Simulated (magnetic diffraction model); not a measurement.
# What magnetic order adds to the neutron pattern of TiCuS₂

A calculated neutron powder pattern of TiCuS₂ (space group C2/m, No. 12); a = 6.756 Å, b = 3.489 Å, c = 7.077 Å and β = 103.4°, at a wavelength of 2.41 Å. The crystal is hypothetical, and its magnetic structure is assumed: cycloidal order with propagation vector (0, ⅓, 0), moments of 0.8 μ_B on Ti turning in the plane of a and b; form factor of Ti³⁺. The upper panel has the moments disordered and leaves out their diffuse scattering. Nuclear lines that are cut at the top are stronger than shown.

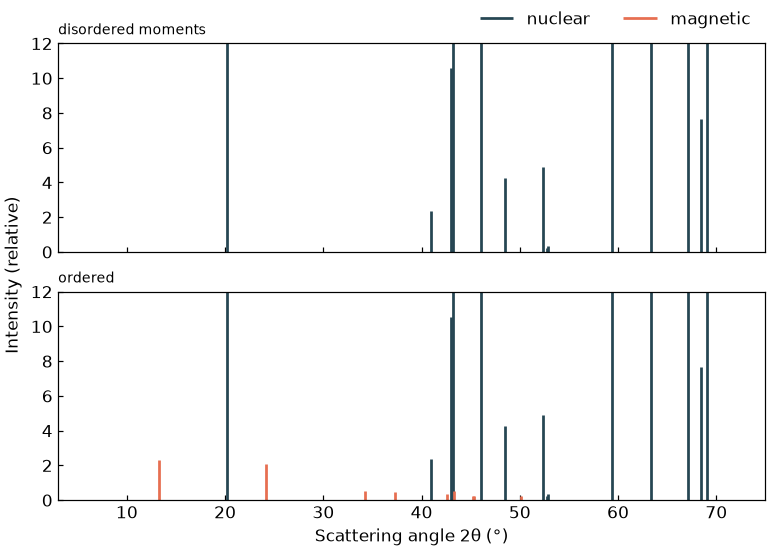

**Which lines in this range appear only when the moments order?** 0 ⅓ 0 at 13.2°, 0 ⅓ 1 at 24.2°, 1 ⅔ 0 at 34.2° and 1 ⅔ −1 at 37.3°, and 5 others that are weaker or lie close to nuclear lines.

**What do their positions say of the magnetic unit cell?** Their indices aren't whole numbers, so the magnetic cell is larger than the crystal's. Each is a point of the crystal's reciprocal lattice plus or minus (0, ⅓, 0).
